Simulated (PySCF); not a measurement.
C$_{5}$H$_{13}$NSi

```xyz
20

C     2.5169   -0.8054   -0.0405
C     1.5559    0.3280    0.3011
C     0.1973    0.1960   -0.3864
C    -0.5838   -1.0435    0.0583
N    -1.9491   -0.8546   -0.3887
Si   -2.4577    0.7802   -0.4696
C    -0.6997    1.4090   -0.1228
H     3.4876   -0.6296    0.4184
H     2.6546   -0.8761   -1.1173
H     2.1370   -1.7576    0.3211
H     2.0033    1.2783   -0.0014
H     1.4076    0.3636    1.3838
H     0.3520    0.1148   -1.4676
H    -0.5268   -1.1508    1.1517
H    -0.1745   -1.9529   -0.3921
H    -2.5476   -1.6522   -0.2584
H    -3.4080    1.2191    0.5614
H    -2.9772    1.0763   -1.8071
H    -0.3897    2.2571   -0.7291
H    -0.6033    1.7110    0.9212
```

Geometry: GFN2-xTB.

Theory: PySCF 2.14.0, CAM-B3LYP/def2-SVPD, SCF density, gas phase.

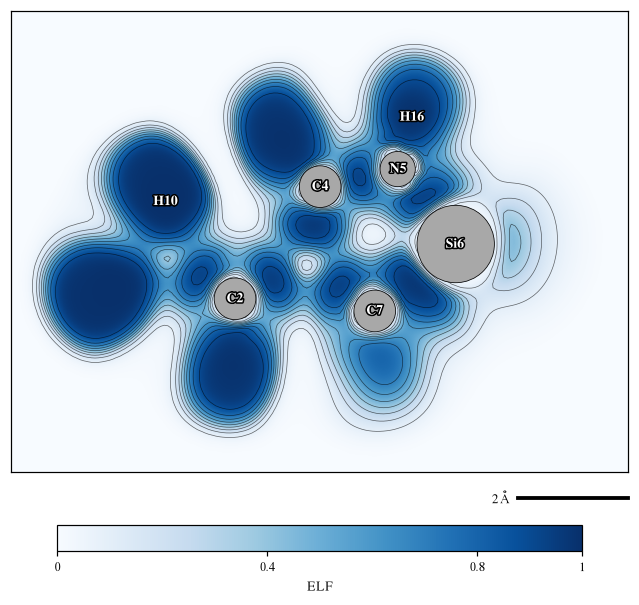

Figure 1. Electron localisation function on the plane of atoms N5, Si6 and C7. Grey discs cover the atomic cores.

Question: Describe what can be read from this map.

Answer: The section cuts through C, N, Si and H sites. C–N (1.45 Å): the ELF peaks at about 0.95 between the atoms, as expected for a covalent bond. Si–N (1.71 Å): the ELF peaks at about 0.90 between the atoms: a shared but strongly polarised pair. C–Si (1.90 Å): the ELF peaks at about 0.95 between the atoms; a shared electron pair. N–H (1.01 Å): the ELF climbs to about 1 towards the hydrogen, as it does in any bond to H: an ordinary covalent bond to hydrogen.

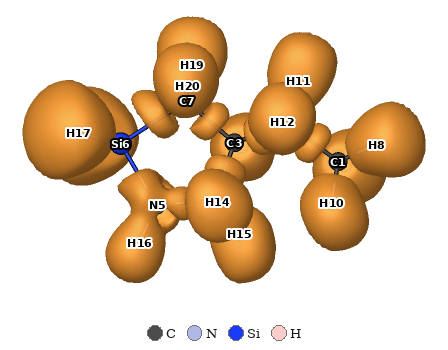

Figure 2. Isosurface of the ELF at 0.75 (orange), seen across its widest extent. Core shells and regions of very low density are left out.

Question: Describe the localisation domains.

Answer: At this value the surface marks out four regions between bonded C–C atoms (shared pairs), one region between bonded C–Si atoms (shared pairs), twelve regions around hydrogen nuclei and one joined region spread over several atoms (H, N), in which their bonds and any lone pairs are merged.


 C–C (1.52 Å): the ELF peaks at about 0.95 between the atoms: a shared electron pair.

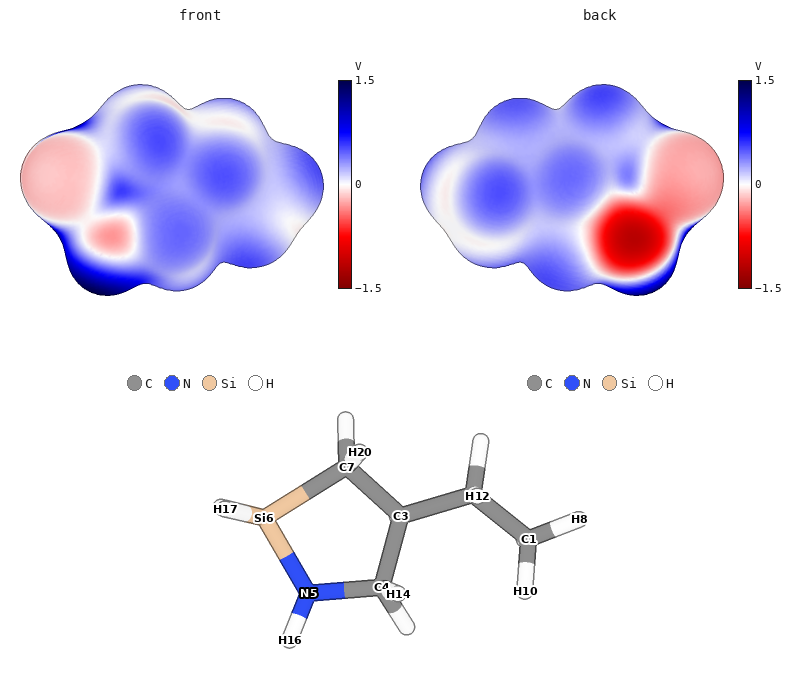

Figure 3. The electrostatic potential painted on the density surface at 0.002 e/bohr³, seen from the front and from behind; red is negative and blue positive. The bare structure is drawn below in the same view.

Question: Describe the electrostatic potential map.

Answer: The most negative region (about −1.1 V) lies over N5, the most positive (about +1.4 V) over Si6 and H16. N5 is a likely acceptor of a hydrogen bond.

Question: What dipole moment does the calculation give?

Answer: Its dipole moment is 0.80 D.

Cost: the TDDFT CAM-B3LYP/def2-SVPD run behind this (20 atoms in its input) needed 47 s on one thread of Intel Xeon 6975P-C, with a peak memory of 1.2 GiB. The host was shared with other jobs, which can slow a run.
